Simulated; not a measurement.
# Amorphous Si₇Ge₃ before and after relaxation

Amorphous Si₇Ge₃ at 3.16 g/cm³. 120 atoms were held at 3500 K as a melt, then quenched to 700 K at 300 K/ps, with Tersoff's potential (1989). After that the atoms were relaxed with PBE in the fixed cell. The density was set from the start. The plots compare the cell that the potential left with the relaxed one, as smoothed shares.

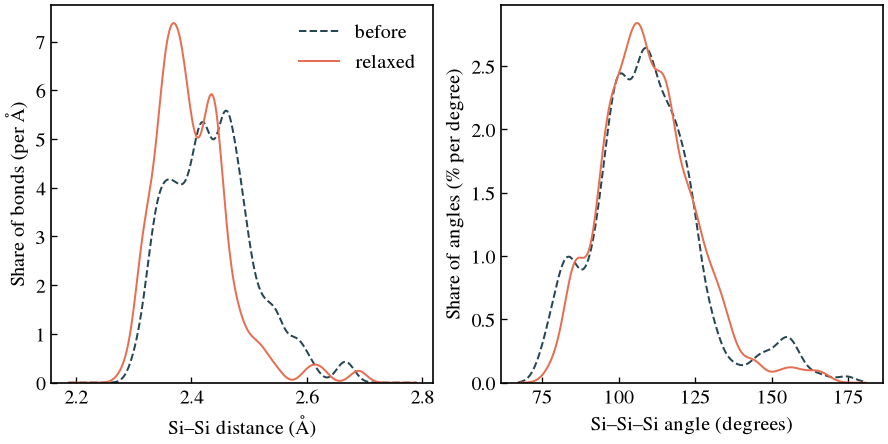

The mean Si–Si bond goes from 2.436 to 2.401 Å, and its spread from 0.074 to 0.065 Å. The Si–Si–Si angles average 109.4° before and 109.9° after, with standard deviations of 17.7° and 15.3°. The relaxation frees 94 meV per atom. 15 of the 84 Si atoms end with another number of Si neighbours.

Unless a measurement is named, the values are calculated.

Wall times of the underlying runs (PBE, Si7Ge3, 120 atoms, k-mesh 1×1×1, cutoff 420 eV), all on 4 threads of AMD EPYC 7B13 (Zen 3), shared host:

| run | wall time |
| --- | --- |
| SCF | 32 s |
| relaxation of atoms | 20 min |
